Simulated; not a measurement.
# Geometry relaxation of La₂As₂O (part 1 of 2)

- system: La₂As₂O (slab, 5 atoms in the cell)
- method: DFT PBE, scalar-relativistic, plane waves, PAW, no spin polarisation

The input holds or restrains some coordinates. Forces given for the steps count only the free coordinates. It belongs to a series of runs on one base structure; here: O over the place (0/4, 1/4) of the surface cell, its height relaxed. Figures and captions count atoms from 1; the log counts them from 0 in places.

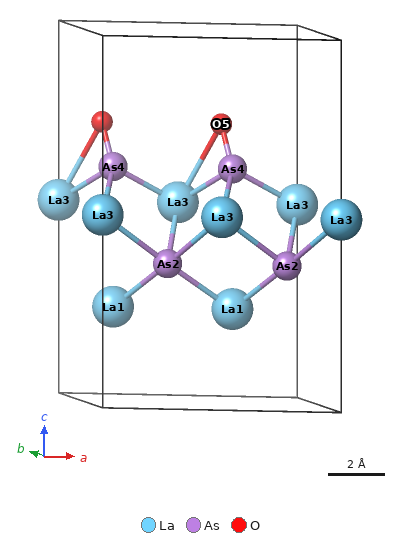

*The structure as given in the input (ball-and-stick view of the 2 × 1 repeat of the cell, with the vacuum cut short, seen slightly off an axis; atoms are numbered from 1 in the order of the input). An atom can appear more than once, as a periodic image.*

The input:
```yaml
crystal:
  lattice:
    - [4.3798773225, 0.0, 0.0]
    - [-2.1899386613, 3.7930850268, 0.0]
    - [0.0, 0.0, 24.3642322881]
  atoms:
    - { symbol: La, position: [0.3333333333, 0.6666666667, 0.3488720637] }
    - { symbol: As, position: [0.6666666667, 0.3333333333, 0.4222615064] }
    - { symbol: La, position: [0.0, 0.0, 0.5007122547] }
    - { symbol: As, position: [0.3333333333, 0.6666666667, 0.5594880714] }
    - { symbol: O, position: [0.3333333333, 0.9166666667, 0.6210537298] }
basis:
  ecutwfc: 420
kpoints:
  mp_grid: { grid: [9, 9, 1] }
hamiltonian:
  xc: pbe
scf:
  occupations: { method: gaussian, width: 0.1 }
output:
  forces: true
  eigenvalues: true
  write_density: true
  write_potential: true
  elf: true
  volumetric_format: npy
relax:
  adjacent_minimum: "off"
  f_tol: 0.02
  max_steps: 25
  constraints: [{ sites: [0, 1, 2, 3] }, { site: 4, fix: xy }]
efield:
  axis: 3
  dipole_correction: true
  ramp_width: 0.04
```

Run on 2 threads of Intel Xeon (Sapphire Rapids), 64 GiB of memory available, shared host.

Run as:
```bash
dft run input.yaml --threads 2 --pin off --max-ram 4096MiB --backend cpu --events-out ev --progress --plain --runs-dir out
```

The program's output:
```
Engine: dft, x86_64-unknown-linux-gnu
Pseudopotentials: kind: paw
Pseudopotential: La, paw, valence charge 11, recommended cutoff 420 eV (normal), La.paw
Pseudopotential: As, paw, valence charge 15, recommended cutoff 420 eV (normal), As.paw
Pseudopotential: O, paw, valence charge 6, recommended cutoff 420 eV (normal), O.paw
Functional definition: PBE
  parameter kappa = 0.804
  parameter beta = 0.06672455060314922
  exchange = pbe_x(kappa = kappa, mu = beta*pi^2/3)
  correlation = pbe_c(beta = beta)
Crystal: 5 atoms, lattice volume = 404.769 Å³
Basis set: ecut = 420 eV, 7983 PW (Γ), exchange–correlation on 60×60×360 points (8 copies of the dense FFT grid, shifted against one another)
Bands: 35, of which v1, the nominal top of the filled ones, is band 29 counted from 1 (28 counted from 0)
Symmetry: 1 space group operations
Space group: P1 (ITA 1), of the structure as read, at distance tolerance 7.4e-5 Å
k-points: 41 of 81 (time reversal used)
Non-local potential: La, projectors of the file, l = 0: 3, l = 1: 2, l = 2: 2, l = 3: 3
Non-local potential: As, projectors of the file, l = 0: 2, l = 1: 2, l = 2: 3, l = 3: 1
Non-local potential: O, projectors of the file, l = 0: 2, l = 1: 2, l = 2: 1
PAW form: soft (Blöchl's): semilocal exchange-correlation on the pseudo side does not see the compensation charge
PAW one-centre angular grid: La, 590 points (default); XC on 64 Gauss nodes
PAW one-centre angular grid: As, 590 points (default); XC on 64 Gauss nodes
PAW one-centre angular grid: O, 110 points (default); XC on 64 Gauss nodes
Initial density: superposition of atomic densities (neutral atoms: chi_scale 0, normalization atom), corrected by the library's trained network
Initial wavefunctions: pseudopotential atomic-orbital guess
Functional: x = pbe(κ = 0.804, μ = 0.2195149727645171), c = pbe(β = 0.06672455060314922)
SCF iter   1: F=—  HF=-22780.944517 eV  |F-HF|=—  |Δ(HF+E_count)|=         —  Δρ=3.71e-2  dr2=6.12e1  ethr=1.77e-3  p=-0.508 e·Å  D=-2.27e-1 V/Å  ΔV_dip=5.54 eV  dr2_dipole=2.76e1  V_vac-E_F(+/−)=8.19/2.65 eV  ⟨swp⟩=9.0  Hψ=6630  notcnv=0
efield: sawtooth ramp at fractional position 0.9650 (placed from the atoms, in the widest stretch of the axis that holds none; the zero of the levels goes with the place), width 0.0400; the density the first Hamiltonian is built on has a dipole p = -0.508 e·Å; the dipole correction subtracts the counter field D = -2.27e-1 V/Å, which shifts the + side's vacuum level by +5.54 eV against the − side's; the planar-averaged density in the ramp window peaks in size at 1.1e-5 e/Å³
preconditioner: auto → LDOS  [metal: Δε(μ)=0.035 eV  Ē_g=3.832 eV  σ=0.100 eV  W_gap=0.20  n_scr=68 (ndim 8)  ℏωp=8.3 eV  f_vac=0.594  D(μ)=5.86/eV (n_scr^D=12)  β→1.0]
SCF iter   2: F=—  HF=-22780.280946 eV  |F-HF|=—  |Δ(HF+E_count)|=   6.64e-1  Δρ=1.33e-2  dr2=9.54e0  ethr=1.77e-3  p=-0.376 e·Å  D=-1.68e-1 V/Å  ΔV_dip=4.10 eV  dr2_dipole=4.07e0  V_vac-E_F(+/−)=7.38/3.28 eV  ⟨swp⟩=3.7  Hψ=2571  notcnv=0
SCF iter   3: F=—  HF=-22780.231435 eV  |F-HF|=—  |Δ(HF+E_count)|=   4.95e-2  Δρ=6.94e-3  dr2=2.45e0  ethr=1.77e-3  p=-0.403 e·Å  D=-1.80e-1 V/Å  ΔV_dip=4.39 eV  dr2_dipole=9.78e-1  V_vac-E_F(+/−)=7.51/3.12 eV  ⟨swp⟩=4.8  Hψ=2217  notcnv=0  defer=5
SCF iter   4: F=—  HF=-22780.225943 eV  |F-HF|=—  |Δ(HF+E_count)|=   5.49e-3  Δρ=8.48e-4  dr2=4.68e-3  ethr=1.77e-3  p=-0.417 e·Å  D=-1.86e-1 V/Å  ΔV_dip=4.54 eV  dr2_dipole=8.83e-5  V_vac-E_F(+/−)=7.61/3.07 eV  ⟨swp⟩=2.4  Hψ=1893  notcnv=0  defer=6
SCF iter   5: F=—  HF=-22780.231272 eV  |F-HF|=—  |Δ(HF+E_count)|=   5.33e-3  Δρ=6.23e-4  dr2=2.07e-2  ethr=8.06e-6  p=-0.413 e·Å  D=-1.85e-1 V/Å  ΔV_dip=4.50 eV  dr2_dipole=9.92e-3  V_vac-E_F(+/−)=7.60/3.11 eV  ⟨swp⟩=2.8  Hψ=2330  notcnv=0  defer=9
SCF iter   6: F=—  HF=-22780.231203 eV  |F-HF|=—  |Δ(HF+E_count)|=   6.94e-5  Δρ=1.45e-4  dr2=1.21e-4  ethr=8.06e-6  p=-0.410 e·Å  D=-1.83e-1 V/Å  ΔV_dip=4.47 eV  dr2_dipole=9.04e-6  V_vac-E_F(+/−)=7.60/3.13 eV  ⟨swp⟩=1.4  Hψ=1446  notcnv=0  defer=9
SCF iter   7: F=—  HF=-22780.231243 eV  |F-HF|=—  |Δ(HF+E_count)|=   3.98e-5  Δρ=8.78e-5  dr2=6.14e-5  ethr=2.09e-7  p=-0.409 e·Å  D=-1.83e-1 V/Å  ΔV_dip=4.46 eV  dr2_dipole=1.29e-7  V_vac-E_F(+/−)=7.59/3.14 eV  ⟨swp⟩=2.6  Hψ=2690  notcnv=0  defer=9
SCF iter   8: F=—  HF=-22780.231245 eV  |F-HF|=—  |Δ(HF+E_count)|=   2.63e-6  Δρ=3.17e-5  dr2=1.58e-5  ethr=1.06e-7  p=-0.409 e·Å  D=-1.83e-1 V/Å  ΔV_dip=4.45 eV  dr2_dipole=1.54e-6  V_vac-E_F(+/−)=7.59/3.14 eV  ⟨swp⟩=2.0  Hψ=2634  notcnv=0  defer=9
SCF iter   9: F=-22780.231252 eV  HF=-22780.231259 eV  |F-HF|=7.45e-6  |Δ(HF+E_count)|=   1.36e-5  Δρ=1.98e-5  dr2=7.46e-6  ethr=1.72e-8  p=-0.408 e·Å  D=-1.83e-1 V/Å  ΔV_dip=4.45 eV  dr2_dipole=1.93e-6  V_vac-E_F(+/−)=7.59/3.15 eV  ⟨swp⟩=21.4  Hψ=16420  notcnv=0
SCF 1 converged in 9 iterations: F = -22780.231252 eV  dr2 = 7.46e-6
  greatest PAW one-centre occupation: 0.999 electrons in one spin orbital (limit 2), on the As atom at site 3 (counted from 0), in its partial waves of l = 2
relax step   1: F+E_penalty+E_count = -22780.23125165 eV  Δ(F+E_penalty+E_count) = +0.000e0 eV  max|allowed force component| = 3.437e0 eV/Å  Δτ_max = 0.0000 Å  (9 SCF iters, dr2 threshold 1.00e-5 eV, accepted)
Initial density: handed on by an earlier stage of this run
Initial wavefunctions: those handed on with the density
iter 1 solved again at ethr=4.19e-4 eV; its pass at ethr=3.10e-3 eV (dr2=2.43e-1 eV) is discarded
SCF iter   1: F=—  HF=-22780.665458 eV  |F-HF|=—  |Δ(HF+E_count)|=         —  Δρ=9.74e-3  dr2=2.54e-1  ethr=4.19e-4  p=-0.408 e·Å  D=-1.83e-1 V/Å  ΔV_dip=4.45 eV  dr2_dipole=3.14e-3  V_vac-E_F(+/−)=7.60/3.15 eV  ⟨swp⟩=1.0  Hψ=4958  notcnv=0  defer=3
efield: sawtooth ramp at fractional position 0.9650 (handed on by an earlier solve), width 0.0400; the density the first Hamiltonian is built on has a dipole p = -0.408 e·Å; the dipole correction subtracts the counter field D = -1.83e-1 V/Å, which shifts the + side's vacuum level by +4.45 eV against the − side's; the planar-averaged density in the ramp window peaks in size at 1.3e-6 e/Å³
preconditioner: auto → LDOS  [metal: Δε(μ)=0.004 eV  Ē_g=4.355 eV  σ=0.100 eV  W_gap=0.02  n_scr=68 (ndim 8)  ℏωp=8.3 eV  f_vac=0.598  D(μ)=8.68/eV (n_scr^D=68)  β→1.0]
SCF iter   2: F=—  HF=-22780.618392 eV  |F-HF|=—  |Δ(HF+E_count)|=   4.71e-2  Δρ=2.96e-3  dr2=3.58e-2  ethr=4.19e-4  p=-0.369 e·Å  D=-1.65e-1 V/Å  ΔV_dip=4.02 eV  dr2_dipole=7.35e-5  V_vac-E_F(+/−)=7.17/3.15 eV  ⟨swp⟩=2.0  Hψ=2227  notcnv=0  defer=3
SCF iter   3: F=—  HF=-22780.626691 eV  |F-HF|=—  |Δ(HF+E_count)|=   8.30e-3  Δρ=2.29e-3  dr2=3.32e-2  ethr=6.17e-5  p=-0.370 e·Å  D=-1.66e-1 V/Å  ΔV_dip=4.04 eV  dr2_dipole=3.72e-3  V_vac-E_F(+/−)=7.19/3.16 eV  ⟨swp⟩=2.0  Hψ=2137  notcnv=0  defer=3
SCF iter   4: F=—  HF=-22780.625043 eV  |F-HF|=—  |Δ(HF+E_count)|=   1.65e-3  Δρ=1.20e-3  dr2=1.03e-2  ethr=5.72e-5  p=-0.367 e·Å  D=-1.64e-1 V/Å  ΔV_dip=4.00 eV  dr2_dipole=3.13e-4  V_vac-E_F(+/−)=7.16/3.16 eV  ⟨swp⟩=1.6  Hψ=1458  notcnv=0  defer=3
SCF iter   5: F=—  HF=-22780.625060 eV  |F-HF|=—  |Δ(HF+E_count)|=   1.67e-5  Δρ=3.04e-4  dr2=7.25e-4  ethr=1.77e-5  p=-0.368 e·Å  D=-1.65e-1 V/Å  ΔV_dip=4.01 eV  dr2_dipole=1.67e-4  V_vac-E_F(+/−)=7.17/3.16 eV  ⟨swp⟩=2.0  Hψ=2617  notcnv=0  defer=3
SCF iter   6: F=—  HF=-22780.624881 eV  |F-HF|=—  |Δ(HF+E_count)|=   1.79e-4  Δρ=1.32e-4  dr2=4.05e-4  ethr=1.25e-6  p=-0.369 e·Å  D=-1.65e-1 V/Å  ΔV_dip=4.02 eV  dr2_dipole=8.63e-5  V_vac-E_F(+/−)=7.18/3.16 eV  ⟨swp⟩=2.0  Hψ=2638  notcnv=0  defer=3
SCF iter   7: F=—  HF=-22780.624890 eV  |F-HF|=—  |Δ(HF+E_count)|=   8.46e-6  Δρ=7.08e-5  dr2=1.53e-4  ethr=6.99e-7  p=-0.370 e·Å  D=-1.65e-1 V/Å  ΔV_dip=4.03 eV  dr2_dipole=3.10e-5  V_vac-E_F(+/−)=7.19/3.16 eV  ⟨swp⟩=1.1  Hψ=1437  notcnv=0  defer=3
SCF iter   8: F=-22780.624865 eV  HF=-22780.624877 eV  |F-HF|=1.16e-5  |Δ(HF+E_count)|=   1.31e-5  Δρ=2.15e-5  dr2=1.13e-5  ethr=1.72e-7  p=-0.370 e·Å  D=-1.65e-1 V/Å  ΔV_dip=4.03 eV  dr2_dipole=2.27e-6  V_vac-E_F(+/−)=7.19/3.16 eV  ⟨swp⟩=18.5  Hψ=16247  notcnv=0
SCF 2 converged in 8 iterations: F = -22780.624865 eV  dr2 = 1.13e-5
  Residual-converged pass: ⟨swp⟩=1.1  Hψ=1603  notcnv=0  max |occ|·‖R‖ = 7.1e-9 eV (tolerance 1.0e-8 eV)  dr2=1.13e-5  dr2_onsite=1.55e-6  max |Δocc| = 2.3e-10
  greatest PAW one-centre occupation: 1.000 electrons in one spin orbital (limit 2), on the As atom at site 3 (counted from 0), in its partial waves of l = 2
relax step   2: F+E_penalty+E_count = -22780.62486500 eV  Δ(F+E_penalty+E_count) = -3.936e-1 eV  max|allowed force component| = 1.770e0 eV/Å  Δτ_max = 0.1461 Å  (8 SCF iters, dr2 threshold 1.00e-4 eV, accepted)
iter 1 solved again at ethr=3.38e-4 eV; its pass at ethr=3.10e-3 eV (dr2=1.96e-1 eV) is discarded
SCF iter   1: F=—  HF=-22780.741022 eV  |F-HF|=—  |Δ(HF+E_count)|=         —  Δρ=8.16e-3  dr2=1.88e-1  ethr=3.38e-4  p=-0.370 e·Å  D=-1.65e-1 V/Å  ΔV_dip=4.03 eV  dr2_dipole=5.54e-3  V_vac-E_F(+/−)=7.18/3.15 eV  ⟨swp⟩=1.0  Hψ=4948  notcnv=0  defer=3
efield: sawtooth ramp at fractional position 0.9650 (handed on by an earlier solve), width 0.0400; the density the first Hamiltonian is built on has a dipole p = -0.370 e·Å; the dipole correction subtracts the counter field D = -1.65e-1 V/Å, which shifts the + side's vacuum level by +4.03 eV against the − side's; the planar-averaged density in the ramp window peaks in size at 1.1e-6 e/Å³
preconditioner: auto → LDOS  [metal: Δε(μ)=0.008 eV  Ē_g=4.530 eV  σ=0.100 eV  W_gap=0.05  n_scr=68 (ndim 8)  ℏωp=8.3 eV  f_vac=0.601  D(μ)=8.75/eV (n_scr^D=68)  β→1.0]
SCF iter   2: F=—  HF=-22780.695514 eV  |F-HF|=—  |Δ(HF+E_count)|=   4.55e-2  Δρ=2.79e-3  dr2=3.02e-2  ethr=3.24e-4  p=-0.327 e·Å  D=-1.46e-1 V/Å  ΔV_dip=3.56 eV  dr2_dipole=1.50e-3  V_vac-E_F(+/−)=6.72/3.15 eV  ⟨swp⟩=2.0  Hψ=2220  notcnv=0  defer=3
SCF iter   3: F=—  HF=-22780.700756 eV  |F-HF|=—  |Δ(HF+E_count)|=   5.24e-3  Δρ=1.84e-3  dr2=1.95e-2  ethr=5.20e-5  p=-0.329 e·Å  D=-1.47e-1 V/Å  ΔV_dip=3.58 eV  dr2_dipole=1.62e-3  V_vac-E_F(+/−)=6.74/3.16 eV  ⟨swp⟩=2.0  Hψ=2598  notcnv=0  defer=3
SCF iter   4: F=—  HF=-22780.699525 eV  |F-HF|=—  |Δ(HF+E_count)|=   1.23e-3  Δρ=1.19e-3  dr2=9.04e-3  ethr=3.35e-5  p=-0.326 e·Å  D=-1.46e-1 V/Å  ΔV_dip=3.55 eV  dr2_dipole=2.59e-4  V_vac-E_F(+/−)=6.71/3.16 eV  ⟨swp⟩=1.9  Hψ=1468  notcnv=0  defer=3
SCF iter   5: F=—  HF=-22780.699546 eV  |F-HF|=—  |Δ(HF+E_count)|=   2.13e-5  Δρ=4.09e-4  dr2=1.82e-3  ethr=1.56e-5  p=-0.325 e·Å  D=-1.46e-1 V/Å  ΔV_dip=3.55 eV  dr2_dipole=5.07e-4  V_vac-E_F(+/−)=6.71/3.17 eV  ⟨swp⟩=2.0  Hψ=2603  notcnv=0  defer=3
SCF iter   6: F=—  HF=-22780.699429 eV  |F-HF|=—  |Δ(HF+E_count)|=   1.17e-4  Δρ=1.28e-4  dr2=2.77e-4  ethr=3.13e-6  p=-0.327 e·Å  D=-1.46e-1 V/Å  ΔV_dip=3.56 eV  dr2_dipole=4.55e-5  V_vac-E_F(+/−)=6.73/3.16 eV  ⟨swp⟩=2.0  Hψ=2626  notcnv=0  defer=3
SCF iter   7: F=-22780.699358 eV  HF=-22780.699447 eV  |F-HF|=8.92e-5  |Δ(HF+E_count)|=   1.87e-5  Δρ=6.00e-5  dr2=8.85e-5  ethr=1.72e-7  p=-0.327 e·Å  D=-1.46e-1 V/Å  ΔV_dip=3.57 eV  dr2_dipole=1.15e-5  V_vac-E_F(+/−)=6.73/3.16 eV  ⟨swp⟩=19.2  Hψ=17025  notcnv=0
SCF 3 converged in 7 iterations: F = -22780.699358 eV  dr2 = 8.85e-5
  Residual-converged pass: ⟨swp⟩=1.1  Hψ=1607  notcnv=0  max |occ|·‖R‖ = 7.0e-9 eV (tolerance 1.0e-8 eV)  dr2=8.85e-5  dr2_onsite=6.50e-6  max |Δocc| = 6.1e-11
relax step   3: F+E_penalty+E_count = -22780.69935822 eV  Δ(F+E_penalty+E_count) = -7.449e-2 eV  max|allowed force component| = 8.484e-1 eV/Å  Δτ_max = 0.1327 Å  (7 SCF iters, dr2 threshold 1.00e-4 eV, accepted)
SCF iter   1: F=—  HF=-22780.718410 eV  |F-HF|=—  |Δ(HF+E_count)|=         —  Δρ=2.19e-3  dr2=1.58e-2  ethr=2.77e-4  p=-0.327 e·Å  D=-1.46e-1 V/Å  ΔV_dip=3.57 eV  dr2_dipole=2.17e-3  V_vac-E_F(+/−)=6.74/3.17 eV  ⟨swp⟩=2.0  Hψ=2891  notcnv=0  defer=1
efield: sawtooth ramp at fractional position 0.9650 (handed on by an earlier solve), width 0.0400; the density the first Hamiltonian is built on has a dipole p = -0.327 e·Å; the dipole correction subtracts the counter field D = -1.46e-1 V/Å, which shifts the + side's vacuum level by +3.57 eV against the − side's; the planar-averaged density in the ramp window peaks in size at 1.6e-6 e/Å³
preconditioner: auto → LDOS  [metal: Δε(μ)=0.006 eV  Ē_g=4.460 eV  σ=0.100 eV  W_gap=0.04  n_scr=68 (ndim 8)  ℏωp=8.3 eV  f_vac=0.601  D(μ)=8.66/eV (n_scr^D=68)  β→1.0]
SCF iter   2: F=—  HF=-22780.714255 eV  |F-HF|=—  |Δ(HF+E_count)|=   4.15e-3  Δρ=8.57e-4  dr2=4.20e-3  ethr=2.73e-5  p=-0.340 e·Å  D=-1.52e-1 V/Å  ΔV_dip=3.70 eV  dr2_dipole=9.80e-4  V_vac-E_F(+/−)=6.87/3.17 eV  ⟨swp⟩=2.0  Hψ=2477  notcnv=0  defer=1
SCF iter   3: F=—  HF=-22780.714653 eV  |F-HF|=—  |Δ(HF+E_count)|=   3.98e-4  Δρ=3.55e-4  dr2=6.25e-4  ethr=7.24e-6  p=-0.340 e·Å  D=-1.52e-1 V/Å  ΔV_dip=3.70 eV  dr2_dipole=7.31e-6  V_vac-E_F(+/−)=6.87/3.16 eV  ⟨swp⟩=2.0  Hψ=2577  notcnv=0  defer=1
SCF iter   4: F=—  HF=-22780.714640 eV  |F-HF|=—  |Δ(HF+E_count)|=   1.29e-5  Δρ=2.70e-4  dr2=3.93e-4  ethr=1.08e-6  p=-0.341 e·Å  D=-1.52e-1 V/Å  ΔV_dip=3.71 eV  dr2_dipole=5.00e-9  V_vac-E_F(+/−)=6.88/3.16 eV  ⟨swp⟩=2.0  Hψ=2416  notcnv=0  defer=1
SCF iter   5: F=—  HF=-22780.714615 eV  |F-HF|=—  |Δ(HF+E_count)|=   2.51e-5  Δρ=1.66e-4  dr2=1.86e-4  ethr=6.78e-7  p=-0.341 e·Å  D=-1.53e-1 V/Å  ΔV_dip=3.72 eV  dr2_dipole=2.20e-5  V_vac-E_F(+/−)=6.88/3.16 eV  ⟨swp⟩=2.0  Hψ=1553  notcnv=0  defer=1
SCF iter   6: F=-22780.714629 eV  HF=-22780.714638 eV  |F-HF|=8.88e-6  |Δ(HF+E_count)|=   2.25e-5  Δρ=5.99e-5  dr2=2.54e-5  ethr=1.72e-7  p=-0.342 e·Å  D=-1.53e-1 V/Å  ΔV_dip=3.72 eV  dr2_dipole=5.63e-7  V_vac-E_F(+/−)=6.88/3.16 eV  ⟨swp⟩=16.5  Hψ=16373  notcnv=0
SCF 4 converged in 6 iterations: F = -22780.714629 eV  dr2 = 2.54e-5
  Residual-converged pass: ⟨swp⟩=1.2  Hψ=1607  notcnv=0  max |occ|·‖R‖ = 7.1e-9 eV (tolerance 1.0e-8 eV)  dr2=2.54e-5  dr2_onsite=9.01e-7  max |Δocc| = 1.4e-10
relax step   4: F+E_penalty+E_count = -22780.71462899 eV  Δ(F+E_penalty+E_count) = -1.527e-2 eV  max|allowed force component| = 4.095e-2 eV/Å  Δτ_max = 0.0388 Å  (6 SCF iters, dr2 threshold 1.00e-4 eV, accepted)
iter 1 solved again at ethr=4.39e-8 eV; its pass at ethr=3.10e-3 eV (dr2=2.54e-5 eV) is discarded
SCF iter   1: F=—  HF=-22780.714670 eV  |F-HF|=—  |Δ(HF+E_count)|=         —  Δρ=5.99e-5  dr2=2.54e-5  ethr=4.39e-8  p=-0.342 e·Å  D=-1.53e-1 V/Å  ΔV_dip=3.72 eV  dr2_dipole=5.63e-7  V_vac-E_F(+/−)=6.88/3.16 eV  ⟨swp⟩=1.0  Hψ=3854  notcnv=0
efield: sawtooth ramp at fractional position 0.9650 (handed on by an earlier solve), width 0.0400; the density the first Hamiltonian is built on has a dipole p = -0.342 e·Å; the dipole correction subtracts the counter field D = -1.53e-1 V/Å, which shifts the + side's vacuum level by +3.72 eV against the − side's; the planar-averaged density in the ramp window peaks in size at 1.9e-6 e/Å³
preconditioner: auto → LDOS  [metal: Δε(μ)=0.005 eV  Ē_g=4.464 eV  σ=0.100 eV  W_gap=0.03  n_scr=68 (ndim 8)  ℏωp=8.3 eV  f_vac=0.601  D(μ)=8.72/eV (n_scr^D=68)  β→1.0]
SCF iter   2: F=—  HF=-22780.714642 eV  |F-HF|=—  |Δ(HF+E_count)|=   2.86e-5  Δρ=4.22e-5  dr2=1.30e-5  ethr=4.39e-8  p=-0.341 e·Å  D=-1.53e-1 V/Å  ΔV_dip=3.72 eV  dr2_dipole=4.45e-7  V_vac-E_F(+/−)=6.88/3.16 eV  ⟨swp⟩=2.0  Hψ=1778  notcnv=0
SCF iter   3: F=—  HF=-22780.714645 eV  |F-HF|=—  |Δ(HF+E_count)|=   2.83e-6  Δρ=3.24e-5  dr2=7.47e-6  ethr=2.24e-8  p=-0.341 e·Å  D=-1.53e-1 V/Å  ΔV_dip=3.72 eV  dr2_dipole=3.74e-9  V_vac-E_F(+/−)=6.88/3.16 eV  ⟨swp⟩=2.0  Hψ=2595  notcnv=0
SCF iter   4: F=—  HF=-22780.714648 eV  |F-HF|=—  |Δ(HF+E_count)|=   3.23e-6  Δρ=8.53e-6  dr2=4.38e-7  ethr=1.29e-8  p=-0.341 e·Å  D=-1.53e-1 V/Å  ΔV_dip=3.72 eV  dr2_dipole=6.20e-8  V_vac-E_F(+/−)=6.88/3.16 eV  ⟨swp⟩=2.0  Hψ=2624  notcnv=0
SCF iter   5: F=-22780.714648 eV  HF=-22780.714648 eV  |F-HF|=1.10e-7  |Δ(HF+E_count)|=   2.23e-7  Δρ=3.36e-6  dr2=4.69e-8  ethr=1.72e-10  p=-0.341 e·Å  D=-1.53e-1 V/Å  ΔV_dip=3.72 eV  dr2_dipole=7.77e-10  V_vac-E_F(+/−)=6.88/3.16 eV  ⟨swp⟩=10.2  Hψ=11663  notcnv=0
SCF 5 converged in 5 iterations: F = -22780.714648 eV  dr2 = 4.69e-8
relax step   5: F+E_penalty+E_count = -22780.71464808 eV  Δ(F+E_penalty+E_count) = -1.909e-5 eV  max|allowed force component| = 4.353e-2 eV/Å  Δτ_max = 0.0000 Å  (5 SCF iters, accepted)
```

Run time: the PBE relaxation behind this (5 atoms in its input) took 3.4 min on 2 threads of Intel Xeon Platinum 8488C (Sapphire Rapids). The machine was shared, so the time is rough. The program was a development build.
